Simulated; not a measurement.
## Molecular dynamics of C$_{2}$H$_{5}$FN$_{2}$S (part 4 of 4)

The same run, continued: C$_{2}$H$_{5}$FN$_{2}$S; UKS PBE0-D4/STO-3G. It belongs to a series of runs on one base structure; here: dynamics from the last frame of an earlier run.

Geometry of the input (Å):
```
N  -1.4952  -0.9465  0.7750
C  -0.2133  -0.2065  0.9709
S  1.5623  -0.6497  0.9423
C  0.6089  0.6465  -0.1828
N  0.3387  0.3461  -1.7110
F  1.2493  1.7759  0.2131
H  -1.5298  -1.7292  1.3256
H  -1.6812  -1.3027  -0.1748
H  -0.2475  0.2293  1.9236
H  -0.0184  1.5186  -1.8954
H  1.2896  0.3481  -2.2346
```

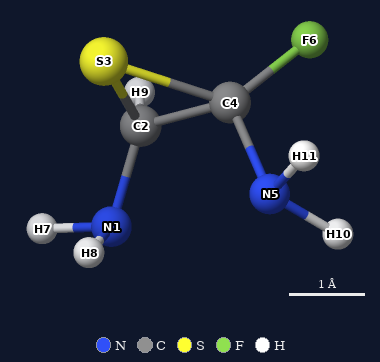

Fig. 1: The geometry at step 78 of the log (ball-and-stick view, seen at a tilt; atoms are numbered from 1 in the order of the input).

## Trajectory as extended XYZ, continued
```
11
Properties=species:S:1:pos:R:3:forces:R:3 step=61 time_fs=30.5 energy=-18450.17599 temperature=1857.3
N    -1.2614   -0.9071    0.6354   -1.6883   2.1771   0.6329
C    -0.2228    0.0101    0.9867    0.9439  -1.4959   1.6200
S     1.4801   -0.7674    0.8835    1.2347  -0.6082   0.8826
C     0.7662    0.5269   -0.0372   -1.7814   2.3736  -1.2561
N     0.3238    0.3388   -1.4582    0.4342   1.2070  -1.8366
F     1.1088    1.8709    0.0873    0.8572   0.2857   0.6448
H    -1.6833   -1.3547    1.5018    0.8961  -0.4384  -1.1428
H    -0.7558   -1.4519   -0.0517   -0.4370  -2.3435  -1.0214
H    -0.3914    0.4919    1.9401   -0.1148   1.0498   0.3400
H    -0.1673    1.3341   -1.6742    1.3296  -2.3420   0.3792
H     1.2720    0.3997   -2.0248   -1.6744   0.1347   0.7573
11
Properties=species:S:1:pos:R:3:forces:R:3 step=63 time_fs=31.5 energy=-18450.11660 temperature=1804.0
N    -1.2473   -0.8957    0.6297   -2.8129   0.4379   1.3412
C    -0.2124   -0.0004    0.9808    0.7350  -0.1998   3.6741
S     1.4748   -0.7760    0.8858    1.5952  -0.6070   0.7648
C     0.7669    0.5272   -0.0285   -1.9316   3.0520  -2.0485
N     0.3141    0.3377   -1.4657    2.3218  -2.2991   0.1584
F     1.1077    1.8912    0.0875    0.6528  -0.5293   0.5708
H    -1.7046   -1.3573    1.5390    1.7803   0.3695  -2.7691
H    -0.7278   -1.4551   -0.0596   -0.8814  -1.9830  -0.4786
H    -0.3971    0.4893    1.9701    0.1767   0.4086  -1.0027
H    -0.1659    1.2185   -1.7021   -0.3966   1.2044  -0.2504
H     1.2633    0.3893   -1.9827   -1.2394   0.1457   0.0401
11
Properties=species:S:1:pos:R:3:forces:R:3 step=64 time_fs=32.0 energy=-18449.90086 temperature=1622.0
N    -1.2409   -0.8897    0.6273   -3.0768  -0.3998   1.1568
C    -0.2070   -0.0058    0.9789    0.6807   0.3397   4.4516
S     1.4723   -0.7803    0.8870    1.7533  -0.5788   0.6931
C     0.7667    0.5282   -0.0248   -2.0030   3.3097  -2.3954
N     0.3098    0.3368   -1.4695    3.5331  -4.5815   1.5177
F     1.1074    1.9013    0.0878    0.5591  -0.8947   0.5381
H    -1.7093   -1.3577    1.5484    1.9964   0.5797  -3.1360
H    -0.7167   -1.4641   -0.0657   -1.1791  -1.5976  -0.0641
H    -0.3995    0.4899    1.9823    0.2915   0.1593  -1.4966
H    -0.1653    1.1626   -1.7164   -1.7455   3.5282  -0.8585
H     1.2542    0.3847   -1.9611   -0.8097   0.1357  -0.4068
11
Properties=species:S:1:pos:R:3:forces:R:3 step=66 time_fs=33.0 energy=-18449.46090 temperature=1258.0
N    -1.2297   -0.8782    0.6228   -3.2310  -1.8317   0.2446
C    -0.1958   -0.0162    0.9778    0.6684   1.1350   5.3418
S     1.4677   -0.7892    0.8896    2.0085  -0.4614   0.5258
C     0.7651    0.5323   -0.0188   -2.0785   3.6736  -2.8973
N     0.3033    0.3322   -1.4761    4.9435  -7.6282   4.0989
F     1.1068    1.9211    0.0884    0.3905  -1.5307   0.4880
H    -1.7043   -1.3541    1.5444    2.0352   0.7103  -3.1786
H    -0.7035   -1.4925   -0.0773   -1.7003  -0.6701   0.7432
H    -0.4021    0.4917    1.9952    0.4339  -0.1522  -2.0155
H    -0.1800    1.0811   -1.7529   -3.9115   6.6152  -1.9719
H     1.2315    0.3763   -1.9218    0.4413   0.1402  -1.3788
11
Properties=species:S:1:pos:R:3:forces:R:3 step=67 time_fs=33.5 energy=-18449.48431 temperature=1275.9
N    -1.2250   -0.8729    0.6207   -3.1670  -2.3400  -0.3649
C    -0.1900   -0.0211    0.9789    0.6976   1.3853   5.4423
S     1.4657   -0.7936    0.8909    2.1018  -0.3719   0.4319
C     0.7637    0.5354   -0.0167   -2.0597   3.7793  -3.0309
N     0.3012    0.3280   -1.4785    4.2239  -7.1413   4.6275
F     1.1066    1.9308    0.0888    0.3158  -1.7964   0.4724
H    -1.6944   -1.3497    1.5309    1.8641   0.6368  -2.8809
H    -0.7028   -1.5096   -0.0809   -1.8605  -0.2141   1.0473
H    -0.4018    0.4922    1.9945    0.4582  -0.2131  -2.0383
H    -0.2005    1.0629   -1.7777   -3.7223   6.0931  -1.8763
H     1.2209    0.3727   -1.9066    1.1480   0.1822  -1.8303
11
Properties=species:S:1:pos:R:3:forces:R:3 step=68 time_fs=34.0 energy=-18449.67004 temperature=1427.8
N    -1.2208   -0.8680    0.6186   -3.0050  -2.6502  -1.0622
C    -0.1841   -0.0257    0.9810    0.7399   1.5346   5.3134
S     1.4638   -0.7981    0.8923    2.1720  -0.2623   0.3320
C     0.7618    0.5393   -0.0152   -1.9970   3.8309  -3.0854
N     0.2999    0.3226   -1.4800    2.6243  -5.4978   4.4560
F     1.1065    1.9402    0.0893    0.2466  -2.0276   0.4615
H    -1.6800   -1.3438    1.5105    1.5546   0.4546  -2.3502
H    -0.7065   -1.5273   -0.0820   -1.9323   0.1967   1.2510
H    -0.4005    0.4921    1.9891    0.4496  -0.2094  -1.9067
H    -0.2298    1.0593   -1.8070   -2.5975   4.3756  -1.2250
H     1.2130    0.3694   -1.8957    1.7447   0.2548  -2.1846
11
Properties=species:S:1:pos:R:3:forces:R:3 step=70 time_fs=35.0 energy=-18450.01963 temperature=1721.1
N    -1.2139   -0.8595    0.6136   -2.3427  -2.5093  -2.7822
C    -0.1718   -0.0340    0.9885    0.8392   1.5158   4.3808
S     1.4605   -0.8072    0.8951    2.2512   0.0114   0.1151
C     0.7570    0.5494   -0.0140   -1.7525   3.7623  -2.9914
N     0.2983    0.3093   -1.4809   -0.6020  -1.7526   2.9301
F     1.1062    1.9582    0.0904    0.1203  -2.4004   0.4411
H    -1.6412   -1.3296    1.4547    0.4790  -0.3177  -0.4838
H    -0.7277   -1.5604   -0.0750   -1.7890   0.8029   1.3085
H    -0.3948    0.4908    1.9651    0.3251   0.0042  -1.1899
H    -0.3034    1.0784   -1.8721    0.4406   0.4571   0.6401
H     1.2107    0.3649   -1.8901    2.0307   0.4263  -2.3683
11
Properties=species:S:1:pos:R:3:forces:R:3 step=71 time_fs=35.5 energy=-18450.03668 temperature=1736.8
N    -1.2111   -0.8559    0.6104   -1.8788  -2.0196  -3.7675
C    -0.1654   -0.0377    0.9935    0.8920   1.3460   3.6030
S     1.4591   -0.8117    0.8966    2.2672   0.1707   0.0002
C     0.7540    0.5556   -0.0143   -1.5827   3.6419  -2.8658
N     0.2975    0.3020   -1.4805   -1.3577  -0.4636   2.0133
F     1.1061    1.9667    0.0911    0.0615  -2.5488   0.4270
H    -1.6194   -1.3231    1.4238   -0.2563  -0.9100   0.8249
H    -0.7449   -1.5744   -0.0668   -1.5683   0.9612   1.1453
H    -0.3906    0.4899    1.9483    0.2061   0.2180  -0.6218
H    -0.3404    1.0918   -1.9034    1.6087  -0.8764   1.3923
H     1.2168    0.3641   -1.8958    1.6083   0.4805  -2.1508
11
Properties=species:S:1:pos:R:3:forces:R:3 step=73 time_fs=36.5 energy=-18449.80702 temperature=1545.8
N    -1.2064   -0.8497    0.6020   -1.1893  -0.5322  -5.2100
C    -0.1520   -0.0443    1.0057    0.9982   0.7536   1.6398
S     1.4568   -0.8207    0.8994    2.2788   0.5161  -0.2320
C     0.7471    0.5702   -0.0166   -1.1854   3.2410  -2.5108
N     0.2951    0.2874   -1.4788   -1.2545   0.9838   0.3308
F     1.1060    1.9829    0.0925   -0.0489  -2.7791   0.3858
H    -1.5794   -1.3181    1.3712   -1.6577  -2.0923   3.3991
H    -0.7897   -1.5954   -0.0428   -0.8313   0.8880   0.4180
H    -0.3812    0.4905    1.9119   -0.1239   0.8080   0.7662
H    -0.4009    1.1102   -1.9549    2.9303  -2.2551   2.2975
H     1.2390    0.3660   -1.9218    0.0839   0.4681  -1.2843
11
Properties=species:S:1:pos:R:3:forces:R:3 step=74 time_fs=37.0 energy=-18449.67296 temperature=1433.5
N    -1.2044   -0.8468    0.5965   -1.2876   0.1051  -5.0843
C    -0.1450   -0.0474    1.0124    1.0321   0.4138   0.6319
S     1.4559   -0.8252    0.9009    2.2876   0.6931  -0.3445
C     0.7433    0.5785   -0.0185   -0.9744   2.9677  -2.3000
N     0.2936    0.2803   -1.4778   -0.7985   1.3627  -0.3626
F     1.1059    1.9904    0.0933   -0.1004  -2.8626   0.3581
H    -1.5646   -1.3224    1.3557   -2.0017  -2.3069   4.0395
H    -0.8156   -1.6026   -0.0288   -0.3393   0.6316  -0.1214
H    -0.3767    0.4933    1.8956   -0.3023   1.1111   1.4345
H    -0.4212    1.1119   -1.9728    3.2095  -2.5225   2.5190
H     1.2514    0.3687   -1.9400   -0.7249   0.4069  -0.7701
11
Properties=species:S:1:pos:R:3:forces:R:3 step=75 time_fs=37.5 energy=-18449.60094 temperature=1372.4
N    -1.2026   -0.8439    0.5902   -1.7898   0.4373  -4.1486
C    -0.1378   -0.0504    1.0192    1.0223   0.1349  -0.2357
S     1.4552   -0.8296    0.9022    2.3060   0.8661  -0.4521
C     0.7393    0.5873   -0.0209   -0.7662   2.6511  -2.0784
N     0.2919    0.2734   -1.4769   -0.2862   1.6157  -0.9263
F     1.1058    1.9976    0.0942   -0.1488  -2.9254   0.3254
H    -1.5545   -1.3323    1.3498   -1.9700  -2.0628   3.9375
H    -0.8424   -1.6082   -0.0151    0.1916   0.2476  -0.7228
H    -0.3730    0.4987    1.8827   -0.4519   1.3370   1.9448
H    -0.4339    1.1076   -1.9847    3.3147  -2.6218   2.6338
H     1.2621    0.3723   -1.9600   -1.4217   0.3203  -0.2775
11
Properties=species:S:1:pos:R:3:forces:R:3 step=77 time_fs=38.5 energy=-18449.66715 temperature=1426.8
N    -1.2001   -0.8378    0.5755   -3.4521   0.1887  -0.7302
C    -0.1228   -0.0563    1.0325    0.7552   0.0369  -1.1753
S     1.4542   -0.8382    0.9049    2.3816   1.1814  -0.6470
C     0.7309    0.6066   -0.0269   -0.3861   1.9036  -1.6297
N     0.2885    0.2605   -1.4756    0.6697   1.8483  -1.5980
F     1.1055    2.0108    0.0960   -0.2344  -2.9890   0.2452
H    -1.5478   -1.3653    1.3646   -1.1121  -0.5181   2.0338
H    -0.8932   -1.6189    0.0058    1.1429  -0.6128  -1.7781
H    -0.3690    0.5194    1.8715   -0.5474   1.3032   2.1540
H    -0.4355    1.0802   -1.9894    3.1015  -2.4455   2.5989
H     1.2719    0.3816   -2.0009   -2.3188   0.1032   0.5263
11
Properties=species:S:1:pos:R:3:forces:R:3 step=78 time_fs=39.0 energy=-18449.75805 temperature=1503.8
N    -1.1996   -0.8347    0.5679   -4.1913  -0.2152   0.9602
C    -0.1151   -0.0592    1.0389    0.4714   0.2739  -1.2181
S     1.4540   -0.8424    0.9062    2.4372   1.3170  -0.7325
C     0.7265    0.6168   -0.0304   -0.2242   1.4790  -1.4106
N     0.2869    0.2546   -1.4754    1.1224   1.8062  -1.6641
F     1.1054    2.0169    0.0970   -0.2705  -2.9907   0.1980
H    -1.5490   -1.3848    1.3806   -0.5896   0.3703   0.8334
H    -0.9150   -1.6259    0.0104    1.4536  -0.8679  -2.0470
H    -0.3689    0.5346    1.8737   -0.4694   0.9992   1.8341
H    -0.4250    1.0576   -1.9824    2.7645  -2.1562   2.4342
H     1.2689    0.3868   -2.0200   -2.5041  -0.0157   0.8124
11
Properties=species:S:1:pos:R:3:forces:R:3 step=80 time_fs=40.0 energy=-18449.92292 temperature=1642.0
N    -1.2010   -0.8287    0.5533   -4.9258  -1.3048   3.0890
C    -0.0994   -0.0648    1.0508   -0.3137   1.1294  -0.8378
S     1.4542   -0.8504    0.9085    2.5677   1.5373  -0.8762
C     0.7177    0.6381   -0.0383    0.0356   0.5410  -0.9846
N     0.2844    0.2435   -1.4757    2.2215   1.1542  -1.0738
F     1.1049    2.0278    0.0990   -0.3267  -2.9383   0.0898
H    -1.5546   -1.4192    1.4162    0.1894   1.6709  -1.0672
H    -0.9479   -1.6462    0.0048    1.6588  -0.6300  -1.8552
H    -0.3718    0.5710    1.8900   -0.1415   0.0309   0.7384
H    -0.3853    0.9980   -1.9516    1.3942  -0.9379   1.6518
H     1.2450    0.3967   -2.0517   -2.3596  -0.2527   1.1259
11
Properties=species:S:1:pos:R:3:forces:R:3 step=81 time_fs=40.5 energy=-18449.93198 temperature=1647.5
N    -1.2029   -0.8260    0.5467   -4.9336  -1.9074   3.5133
C    -0.0916   -0.0674    1.0566   -0.7512   1.6090  -0.6187
S     1.4546   -0.8542    0.9096    2.6332   1.6230  -0.9339
C     0.7133    0.6490   -0.0425    0.1383   0.0359  -0.7716
N     0.2837    0.2384   -1.4761    2.9878   0.3923  -0.3240
F     1.1046    2.0328    0.1000   -0.3459  -2.8874   0.0291
H    -1.5572   -1.4310    1.4311    0.4154   2.0285  -1.6787
H    -0.9584   -1.6589   -0.0048    1.6013  -0.1761  -1.4683
H    -0.3740    0.5900    1.9016    0.0500  -0.4892   0.1649
H    -0.3595    0.9639   -1.9297    0.2280   0.1300   0.9518
H     1.2243    0.4009   -2.0637   -2.0232  -0.3586   1.1361
11
Properties=species:S:1:pos:R:3:forces:R:3 step=82 time_fs=41.0 energy=-18449.84520 temperature=1572.2
N    -1.2057   -0.8236    0.5408   -4.7611  -2.4612   3.6346
C    -0.0840   -0.0696    1.0622   -1.1830   2.0462  -0.4756
S     1.4552   -0.8580    0.9106    2.6919   1.6938  -0.9826
C     0.7089    0.6599   -0.0469    0.2304  -0.4818  -0.5513
N     0.2835    0.2332   -1.4767    3.9105  -0.7171   0.7473
F     1.1043    2.0373    0.1010   -0.3587  -2.8223  -0.0349
H    -1.5587   -1.4380    1.4420    0.5467   2.2162  -2.0849
H    -0.9650   -1.6720   -0.0180    1.4847   0.3836  -0.9888
H    -0.3760    0.6077    1.9135    0.2272  -0.9554  -0.3316
H    -0.3332    0.9302   -1.9056   -1.2889   1.5392   0.0389
H     1.1988    0.4043   -2.0729   -1.4998  -0.4414   1.0289
11
Properties=species:S:1:pos:R:3:forces:R:3 step=84 time_fs=42.0 energy=-18449.43580 temperature=1229.4
N    -1.2136   -0.8201    0.5307   -4.0247  -3.1539   3.3394
C    -0.0695   -0.0727    1.0731   -1.9716   2.6781  -0.5193
S     1.4569   -0.8650    0.9124    2.7707   1.7976  -1.0539
C     0.7003    0.6812   -0.0560    0.4163  -1.4916  -0.0636
N     0.2852    0.2224   -1.4771    5.3899  -3.2503   3.2748
F     1.1035    2.0454    0.1030   -0.3638  -2.6546  -0.1641
H    -1.5577   -1.4360    1.4483    0.5761   2.1753  -2.3737
H    -0.9681   -1.6942   -0.0503    1.1752   1.4493  -0.0274
H    -0.3782    0.6355    1.9340    0.4897  -1.6150  -0.9897
H    -0.2939    0.8776   -1.8594   -4.5527   4.5273  -1.8209
H     1.1388    0.4077   -2.0846    0.0950  -0.4620   0.3984
11
Properties=species:S:1:pos:R:3:forces:R:3 step=85 time_fs=42.5 energy=-18449.28577 temperature=1104.8
N    -1.2187   -0.8192    0.5266   -3.5022  -3.2008   3.0213
C    -0.0628   -0.0734    1.0784   -2.3123   2.8490  -0.7105
S     1.4581   -0.8684    0.9132    2.7832   1.8339  -1.0770
C     0.6961    0.6915   -0.0605    0.5236  -1.9461   0.2092
N     0.2875    0.2163   -1.4766    5.0892  -3.7621   4.1194
F     1.1030    2.0489    0.1040   -0.3551  -2.5537  -0.2224
H    -1.5552   -1.4271    1.4431    0.4863   1.9683  -2.2708
H    -0.9652   -1.7007   -0.0671    1.0095   1.8395   0.3713
H    -0.3776    0.6440    1.9410    0.5647  -1.7899  -1.1431
H    -0.2887    0.8659   -1.8418   -5.3672   5.1226  -2.1792
H     1.1081    0.4077   -2.0885    1.0803  -0.3608  -0.1183
11
Properties=species:S:1:pos:R:3:forces:R:3 step=87 time_fs=43.5 energy=-18449.39681 temperature=1192.3
N    -1.2305   -0.8190    0.5198   -2.1850  -2.5737   2.0449
C    -0.0509   -0.0733    1.0885   -2.8571   2.8801  -1.3937
S     1.4611   -0.8746    0.9145    2.7405   1.8857  -1.0994
C     0.6881    0.7107   -0.0695    0.7671  -2.6883   0.7889
N     0.2943    0.2021   -1.4734    1.6034  -1.9319   4.0969
F     1.1019    2.0550    0.1058   -0.3166  -2.3260  -0.3143
H    -1.5469   -1.3960    1.4169    0.0903   1.1604  -1.4993
H    -0.9526   -1.6998   -0.0973    0.6858   2.2356   0.9265
H    -0.3723    0.6478    1.9468    0.5945  -1.8264  -1.1174
H    -0.3163    0.8779   -1.8216   -3.9211   3.1376  -1.2148
H     1.0566    0.4056   -2.0987    2.7981   0.0470  -1.2183
11
Properties=species:S:1:pos:R:3:forces:R:3 step=88 time_fs=44.0 energy=-18449.52059 temperature=1294.6
N    -1.2370   -0.8196    0.5169   -1.4015  -1.8783   1.3416
C    -0.0458   -0.0723    1.0932   -3.0484   2.7332  -1.8698
S     1.4629   -0.8775    0.9150    2.6816   1.9066  -1.1014
C     0.6843    0.7196   -0.0738    0.8892  -2.9706   1.0777
N     0.2983    0.1944   -1.4707   -0.5549  -0.2982   3.5060
F     1.1014    2.0575    0.1067   -0.2898  -2.2065  -0.3492
H    -1.5422   -1.3757    1.3978   -0.2225   0.5431  -0.7841
H    -0.9436   -1.6915   -0.1094    0.5367   2.2387   1.0749
H    -0.3676    0.6431    1.9456    0.5467  -1.6882  -0.9428
H    -0.3456    0.8969   -1.8168   -2.3157   1.3579  -0.4291
H     1.0401    0.4044   -2.1075    3.1786   0.2622  -1.5238
11
Properties=species:S:1:pos:R:3:forces:R:3 step=89 time_fs=44.5 energy=-18449.57489 temperature=1340.2
N    -1.2438   -0.8205    0.5143   -0.5601  -0.9404   0.4917
C    -0.0413   -0.0708    1.0975   -3.1758   2.4738  -2.4260
S     1.4650   -0.8803    0.9155    2.5964   1.9283  -1.0993
C     0.6807    0.7279   -0.0778    1.0011  -3.1988   1.3554
N     0.3023    0.1867   -1.4674   -2.2034   1.2194   2.7240
F     1.1007    2.0598    0.1075   -0.2606  -2.0880  -0.3791
H    -1.5380   -1.3541    1.3769   -0.6034  -0.2038   0.1511
H    -0.9334   -1.6778   -0.1188    0.4051   2.1134   1.1331
H    -0.3615    0.6344    1.9421    0.4552  -1.4456  -0.6601
H    -0.3804    0.9192   -1.8129   -0.7522  -0.2622   0.2070
H     1.0311    0.4039   -2.1200    3.0978   0.4040  -1.4978
11
Properties=species:S:1:pos:R:3:forces:R:3 step=91 time_fs=45.5 energy=-18449.40434 temperature=1196.9
N    -1.2575   -0.8226    0.5092    1.0572   1.3921  -1.2646
C    -0.0342   -0.0663    1.1045   -3.2164   1.6366  -3.7271
S     1.4696   -0.8854    0.9161    2.3493   1.9849  -1.0889
C     0.6741    0.7424   -0.0851    1.1810  -3.5208   1.8637
N     0.3088    0.1720   -1.4596   -3.4813   3.3532   0.8434
F     1.0994    2.0637    0.1091   -0.2019  -1.8652  -0.4295
H    -1.5349   -1.3143    1.3387   -1.4105  -1.8070   2.2910
H    -0.9102   -1.6359   -0.1297    0.2406   1.4739   0.9583
H    -0.3464    0.6074    1.9314    0.1476  -0.6738   0.2106
H    -0.4524    0.9589   -1.8027    1.4842  -2.3560   0.8437
H     1.0343    0.4058   -2.1547    1.8502   0.3821  -0.5007
11
Properties=species:S:1:pos:R:3:forces:R:3 step=92 time_fs=46.0 energy=-18449.23263 temperature=1052.3
N    -1.2641   -0.8234    0.5064    1.6297   2.5178  -1.7418
C    -0.0316   -0.0636    1.1070   -3.1362   1.1032  -4.4135
S     1.4721   -0.8877    0.9163    2.1932   2.0236  -1.0828
C     0.6711    0.7487   -0.0882    1.2492  -3.6308   2.0912
N     0.3112    0.1655   -1.4554   -3.4198   3.9968  -0.0920
F     1.0986    2.0652    0.1097   -0.1748  -1.7641  -0.4520
H    -1.5380   -1.2999    1.3265   -1.6804  -2.3971   3.0601
H    -0.8977   -1.6092   -0.1316    0.2361   0.9645   0.7193
H    -0.3381    0.5910    1.9262   -0.0501  -0.1901   0.7557
H    -0.4842    0.9713   -1.7949    2.1441  -2.8869   0.9243
H     1.0434    0.4082   -2.1747    1.0090   0.2632   0.2315
11
Properties=species:S:1:pos:R:3:forces:R:3 step=94 time_fs=47.0 energy=-18448.95337 temperature=815.5
N    -1.2765   -0.8235    0.4999    1.8343   3.9599  -0.8464
C    -0.0283   -0.0575    1.1091   -2.8863   0.0741  -5.5404
S     1.4778   -0.8919    0.9165    1.8401   2.1235  -1.0732
C     0.6659    0.7590   -0.0930    1.3528  -3.7891   2.4844
N     0.3143    0.1546   -1.4471   -2.8258   4.6813  -1.5518
F     1.0971    2.0676    0.1109   -0.1289  -1.5866  -0.4946
H    -1.5563   -1.2891    1.3247   -1.5560  -2.5405   2.8653
H    -0.8708   -1.5503   -0.1309    0.4167  -0.3169   0.0034
H    -0.3224    0.5579    1.9225   -0.4146   0.7121   1.7735
H    -0.5314    0.9747   -1.7725    2.8245  -3.3040   0.8372
H     1.0669    0.4145   -2.2112   -0.4570  -0.0138   1.5426
11
Properties=species:S:1:pos:R:3:forces:R:3 step=95 time_fs=47.5 energy=-18448.90304 temperature=772.1
N    -1.2822   -0.8226    0.4964    1.4973   4.1822   0.4076
C    -0.0275   -0.0544    1.1086   -2.7918  -0.2732  -5.7921
S     1.4808   -0.8938    0.9164    1.6535   2.1827  -1.0712
C     0.6638    0.7630   -0.0947    1.3931  -3.8497   2.6439
N     0.3151    0.1503   -1.4434   -2.4797   4.7944  -2.0027
F     1.0963    2.0686    0.1114   -0.1107  -1.5110  -0.5148
H    -1.5713   -1.2929    1.3346   -1.1605  -2.1243   1.9287
H    -0.8560   -1.5213   -0.1301    0.5639  -0.9645  -0.3820
H    -0.3158    0.5435    1.9265   -0.5130   0.9882   2.0625
H    -0.5452    0.9647   -1.7583    2.9305  -3.2950   0.7184
H     1.0779    0.4178   -2.2246   -0.9825  -0.1298   2.0016
```

Time and hardware: the PBE0-D4/STO-3G dynamics run behind this (11 atoms in its input) needed 10 min of wall time on one thread of Intel Xeon Platinum 8259CL (Skylake/Cascade Lake), with a peak memory of 0.17 GiB. Command: `dft run input.yaml --threads 1 --pin off --max-ram 2048MiB --backend cpu --events-out ev --progress --plain --runs-dir out`. The host was shared with other jobs. The program was a development build.
